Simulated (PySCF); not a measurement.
## Run report: C₃H₉BrOSi, excited-state calculation

The run: excited-state calculation of C₃H₉BrOSi, SMILES CCCO[SiH2]Br. Method and program: TDDFT HCTH407/pcSseg-0, vertical, gas phase, core orbitals frozen in the response (PySCF 2.14.0).

The run did not end well. The geometry comes from this level: GFN2-xTB.

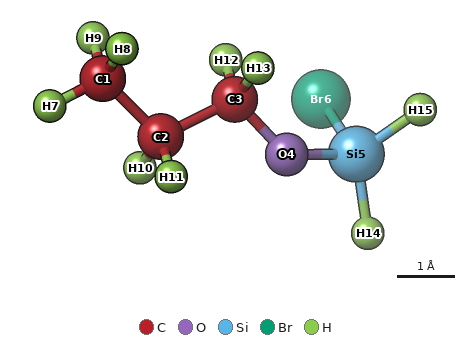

Figure 1. The input geometry (ball-and-stick view, seen at a tilt; atoms are numbered from 1 in the order of the input).

## Input
```
{"job": {"kind": "uv", "xc": "HCTH407", "basis": "pcSseg-0", "nstates": 3, "ntriplets": 2, "tda": false, "scf": {"max_cycle": 1}}, "charge": 0, "multiplicity": 1}
C     -2.416330    -0.135113    -0.165180
C     -1.070196    -0.279850    -0.861257
C      0.080450    -0.199415     0.134475
O      1.298633    -0.350596    -0.542285
Si     2.777183     0.200243    -0.262271
Br     2.650998     2.350121     0.251298
H     -3.221150    -0.159458    -0.894902
H     -2.570810    -0.944499     0.545027
H     -2.467455     0.808713     0.372808
H     -0.943538     0.513773    -1.600343
H     -1.016073    -1.237004    -1.383736
H      0.057307     0.767006     0.653555
H     -0.004987    -0.995053     0.884692
H      3.410838     0.064693    -1.552763
H      3.430717    -0.395572     0.893315
```

The first line tells a small driver script what to run in PySCF; the rest is the geometry in Å.

Launched with:
```bash
OMP_NUM_THREADS=1 python <driver script> task.json out
```

## What the program printed
```
final grid: 118184 points
cycle   1  E = -3056.3005331904  dE = -1.230e+00  |g| = 8.003e-01  |ddm| = 3.699e+00
SCF not converged, last energy = -3056.3005331904
```

## Outcome

- outcome: not converged
- total energy: −3056.300533 hartree
- HOMO: −8.76 eV
- LUMO: −1.15 eV
- dipole moment: 2.71 D
- hardware: 1 CPU thread, shared host
- wall time: 2 s
- peak memory: 0.44 GiB

Some settings of this run were drawn to be unusual or wrong. The run did not converge. At least one of its steps failed, so the values that rest on that step are not results. Spin–orbit coupling is left out, which matters for the heavy atoms.

Hardware: one thread of Arm Neoverse V1. The machine was shared with other jobs.
